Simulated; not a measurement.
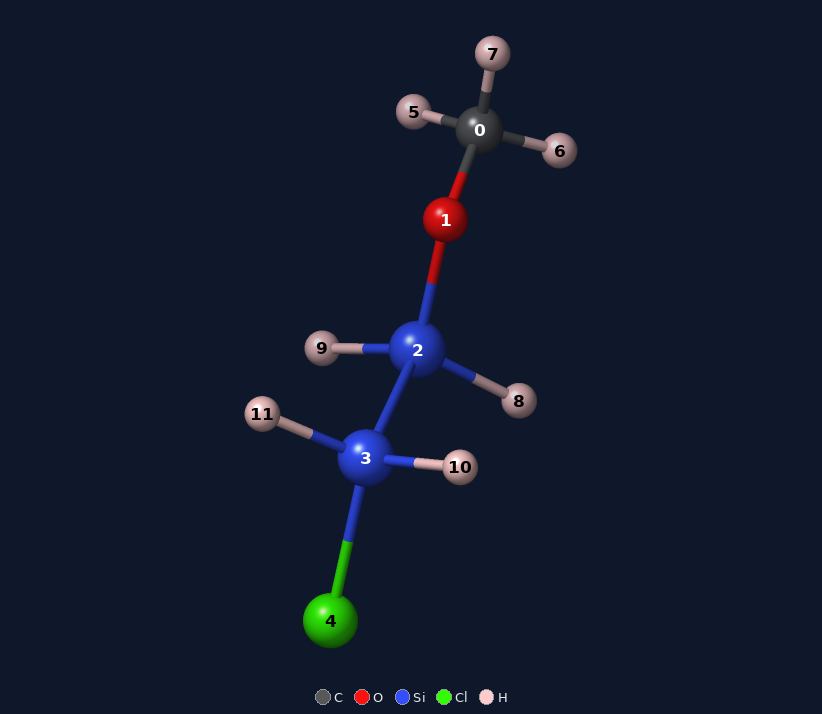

The structure as it stands in the input. Atoms are numbered from 0, in the order of the input.

Input:

```yaml
crystal:
  periodic: [false, false, false]
  atoms:
    - {symbol: C, position_ang: [1.054747, 1.939114, -0.770972]}
    - {symbol: O, position_ang: [0.071442, 0.960047, -0.517504]}
    - {symbol: Si, position_ang: [0.378243, -0.408161, 0.343496]}
    - {symbol: Si, position_ang: [-1.621214, -1.619179, 0.416491]}
    - {symbol: Cl, position_ang: [-1.224248, -3.339928, 1.491804]}
    - {symbol: H, position_ang: [1.893746, 1.523547, -1.340686]}
    - {symbol: H, position_ang: [1.441611, 2.366602, 0.161117]}
    - {symbol: H, position_ang: [0.598474, 2.738300, -1.356961]}
    - {symbol: H, position_ang: [0.836941, -0.082550, 1.725660]}
    - {symbol: H, position_ang: [1.451456, -1.220109, -0.301270]}
    - {symbol: H, position_ang: [-2.709158, -0.888262, 1.113394]}
    - {symbol: H, position_ang: [-2.095139, -2.024522, -0.930570]}
basis:
  gaussian: {orbitals: def2-SVP}
hamiltonian: {xc: {name: PBE}}
md: {timestep: 2 fs, n_steps: 20, ensemble: nve, temperature: 700, initial_velocities: maxwell_boltzmann, seed: 482}
```

It was started with:

```sh
dft run in.yaml --threads 4 --pin off --events-out ev --progress --plain --max-ram 10444MiB
```

What the program printed (its end):

```
mean field -31448.60064821 eV, -1155.7147571945 hartree, gradient 2.1e-5 eV, S^2 0.000000; 1 other end points of the search recorded, 0 dependent functions left out
the calculation of the forces begins
reference -31448.60068776 eV, -1155.7147586481 hartree; 33, 33 occupied and 84, 84 virtual orbitals, 1294 factors
md step    20: t =    40.00 fs  T =   384.4 K  F+E_penalty+E_count = -31448.60064821 eV  E_kin = 0.496816 eV  conserved = -31448.10383191 eV  (29 SCF iters)
Total energy: -31448.60068776 eV, -1155.7147586481 hartree
Atom 0 at     1.199029     2.070644    -0.583490 Å, force     0.310768     2.668764    -1.055279 eV/Å
Atom 1 at     0.172216     1.099743    -0.515150 Å, force    -0.183908     1.825629    -0.779903 eV/Å
Atom 2 at     0.309356    -0.400632     0.128570 Å, force     0.474244    -1.776776     0.970611 eV/Å
Atom 3 at    -1.718920    -1.715325     0.409630 Å, force     0.596192     0.089926    -0.181429 eV/Å
Atom 4 at    -1.198523    -3.378743     1.603532 Å, force     0.009874     0.414470    -0.039422 eV/Å
Atom 5 at     2.205058     1.652138    -0.432727 Å, force     0.309847    -0.227592     0.547916 eV/Å
Atom 6 at     1.060377     3.047854     0.102091 Å, force    -0.035384    -2.104800    -0.792099 eV/Å
Atom 7 at     1.355926     2.590467    -1.650017 Å, force    -0.901459    -1.184731     1.432761 eV/Å
Atom 8 at     1.022711    -0.292173     1.471282 Å, force    -0.299579    -0.021312    -0.020499 eV/Å
Atom 9 at     1.236355    -1.311876    -0.644781 Å, force    -0.030722     0.092225    -0.223131 eV/Å
Atom 10 at    -2.768672    -0.870368     1.034028 Å, force    -0.295306     0.026832     0.271994 eV/Å
Atom 11 at    -2.275613    -2.353451    -0.830410 Å, force     0.045433     0.197366    -0.131521 eV/Å
Dipole moment:     0.114525     0.364861    -0.159620 e Å
```

The run converged.

Timing: the run behind this (12 atoms in its input) needed 26 s of wall time on 4 threads of Arm Neoverse V1. The host was shared, so the time is rough. The program was a development build.
